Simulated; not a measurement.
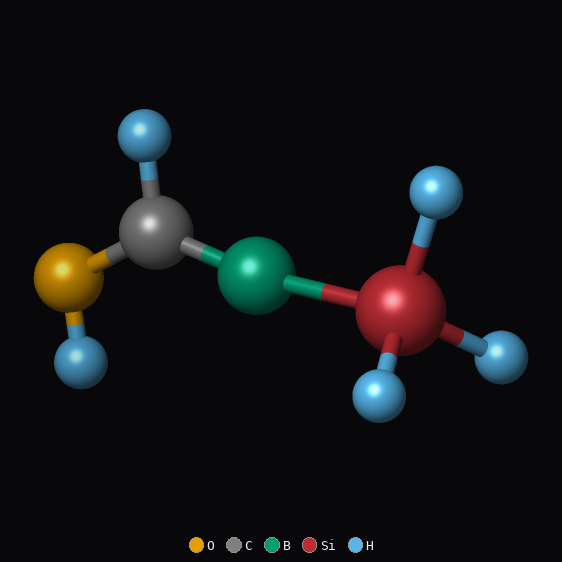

The geometry was computed by an optimisation with PBE0-D4/def2-TZVP. No frequency run is at hand to confirm it as a minimum. Properties computed with RKS PBE0-D4/def2-TZVPP.

Estimate the HOMO energy (Kohn–Sham orbital).

−5.93 eV.

Estimate the HOMO–LUMO gap.

3.57 eV.

What is the dispersion correction?

−12.3 kJ/mol.

Run time: a run of the PBE0-D4/def2-TZVPP calculation behind this (9 atoms in its input) took 2.9 s (wall time) on 2 threads of Arm Neoverse V2. The host was shared, so the time is rough. The program was a development build.
